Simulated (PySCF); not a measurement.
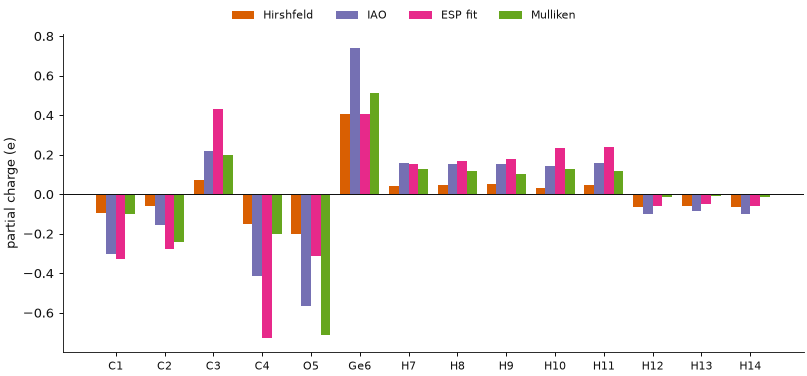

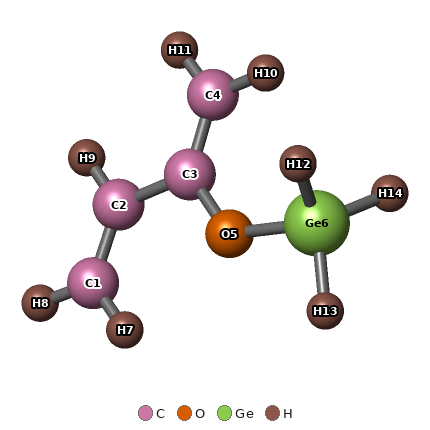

Atomic charges of C₄H₈GeO, SMILES C=CC(=C)[O][GeH3], singlet by 4 schemes, PBE0/pcSseg-1 with PySCF, at a GFN2-xTB geometry (no frequency check).

**Which atom is the most negative in each scheme?**

Hirshfeld: O5 (−0.20 e); IAO: O5 (−0.57 e); ESP fit: C4 (−0.73 e); Mulliken: O5 (−0.71 e).

**On which atom do the schemes disagree most?**

On C4: Hirshfeld −0.15, IAO −0.42, ESP fit −0.73, Mulliken −0.20 e.

Caveats: the tight-binding geometry is rougher than a DFT one and adds to the error; one conformer of a flexible molecule.

Run time: the PBE0/pcSseg-1 NMR shielding run behind this (14 atoms in its input) needed 18 s of wall time on one thread (processor not recorded).
